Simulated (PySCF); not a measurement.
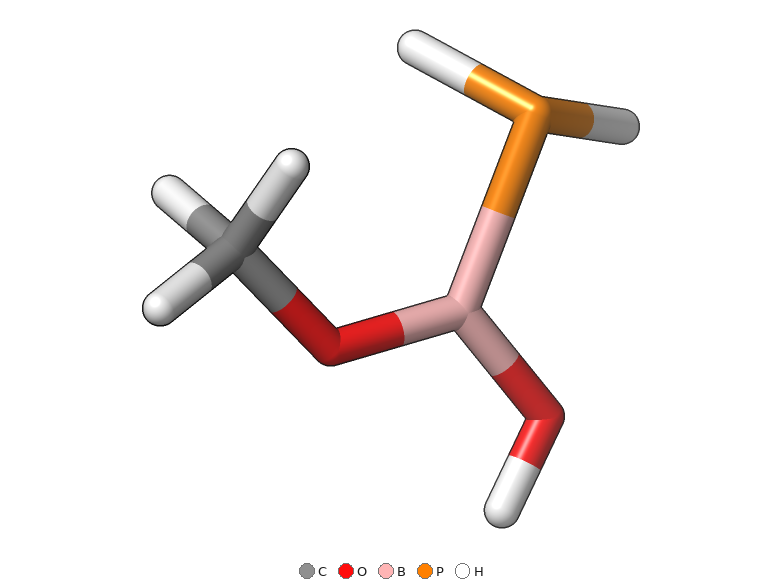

Figure drawn from computed geometries.

Rendered structure (stick style). Every bond is drawn as one stick, whatever its order.

> Count the atoms of each element.

CH6BO2P, 11 atoms: 1 carbon, 6 hydrogen, 1 boron, 2 oxygen and 1 phosphorus.

> Give a SMILES string for it.

COB(O)P

> How many bonds of each kind are drawn?

3 C–H, 2 B–O, 2 P–H, 1 C–O, 1 B–P, 1 O–H.

> Give the symmetry (Schoenflies symbol).

C1.

> Describe its rings.

It has no ring.

The PBE0-D3(BJ)/def2-SVP geometry optimisation behind this (11 atoms in its input) took 41 s of wall time on one thread (processor not recorded).
